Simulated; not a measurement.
# A thicker film of BaO (110) from five thinner ones

In a field along its normal an insulating film takes a dipole p. Written as a length, p/(ε₀AE), it should grow by 1 − 1/ε for each ångström added.

How it was computed: unnamed code, plane waves with PAW datasets (the program's set soft_2), PBEsol; rocksalt films relaxed at a bulk in-plane lattice constant near the measured one, then held in weak fields of both signs with a dipole correction (A is the cell's area, E the outer field).

```
     run  distance between the outer atoms (Å)  p/(ε₀AE) (Å)
 5 units                                 7.529         8.458
 6 units                                 9.619         9.835
 8 units                                13.464        12.788
 9 units                                15.319        14.282
12 units                                21.156        18.691
16 units                                28.852             ?
```

Q: Estimate the withheld value from the rows shown.

A least-squares line through the 5 rows shown has slope 0.7569 and intercept 2.6552; no row lies more than 0.104 Å off it. That slope means ε = 1/(1 − 0.7569) = 4.11. At 28.852 it gives 0.7569 × 28.852 + 2.6552 = 24.493 Å, beyond the rows fitted. Rounding and scatter of the rows alone allow about ±0.236 Å there.

The run itself gives 24.593 Å: a miss of +0.100 Å, or 0.4 % of the value. The length is met to within 1 %, though ε is more sensitive than the length: the two thickest films give ε = 4.29.

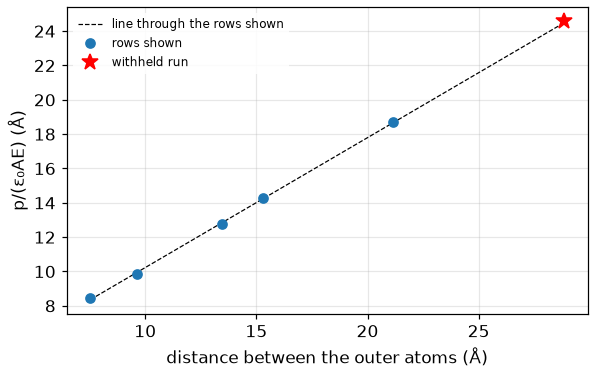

The fit and the withheld run.

**Limits.** This is the electronic response alone. A unit is one step of the cut along the normal (a plane, a pair of planes or a cell), and the layers relax along it, away from their bulk spacing where the functional's lattice constant differs from the one held.

Measured cost of this study's runs, whether or not they are used above (PBEsol, BaO, k-mesh 8×6×1, cutoff 420 eV), all on 16 threads of Arm Neoverse V2, shared host:

| run | atoms | runs | wall time |
| --- | --- | --- | --- |
| relaxation of atoms | 10 | 3 | 26 to 30 s each |
| SCF | 10 | 3 | 6 to 7.7 s each |
| relaxation of atoms | 12 | 1 | 44 s |
| SCF | 12 | 3 | 8.1 to 9.8 s each |
| relaxation of atoms | 16 | 3 | 50 to 69 s each |
| SCF | 16 | 3 | 13 to 16 s each |
| relaxation of atoms | 18 | 1 | 80 s |
| SCF | 18 | 3 | 18 to 22 s each |
| relaxation of atoms | 24 | 3 | 1.8 to 2.4 min each |
| SCF | 24 | 3 | 30 to 38 s each |
| relaxation of atoms | 32 | 1 | 5 min |
| SCF and DOS | 32 | 1 | 57 s |
| SCF | 32 | 2 | 66 to 71 s each |

[Logs are printed without paths, hosts, clocks, repeated set-up lines and the standing remarks that a program may print on its own settings, such as how far it seeks lower states.]
